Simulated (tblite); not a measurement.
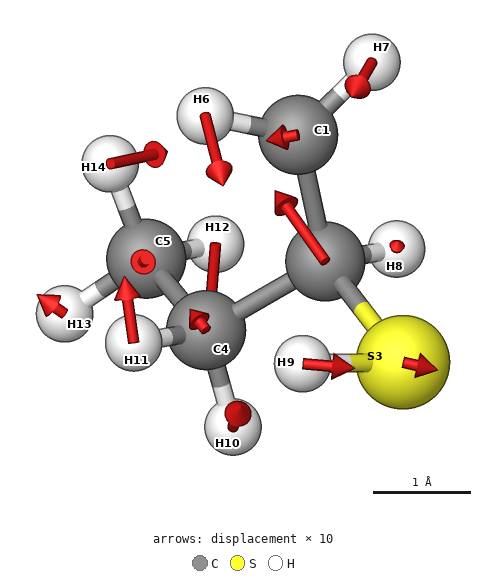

This is a relaxation of C4H9S (multiplicity 2). The starting structure is drawn; red arrows show the displacements, 10 times their true length. The two geometries are superimposed by the best rigid fit.

The picture is a ball-and-stick view, seen from a free direction.

These are results of GFN2-xTB geometry optimisation, gas phase (tblite), not measurements. 

Describe the change and its energy.

Answer. After 54 geometry steps the energy has fallen by 0.124 eV. The largest moves after the best rigid fit, 0.11 Å, are those of C and H atoms. By element the largest moves are H 0.11 Å, C 0.11 Å, S 0.04 Å. Near-neighbour distances that change, for instance: C–S 1.833 → 1.956 Å, C–C 1.483 → 1.427 Å, C–C 1.534 → 1.518 Å, C–H 1.092 → 1.075 Å. Among the angles between lasting bonds that change: S–C–H 106.2° → 99.3°, C–C–H 109.3° → 113.7°, C–C–H 106.7° → 109.6°. Cost: 0.26 s on 1 thread of Arm Neoverse V1, with other jobs on the host.
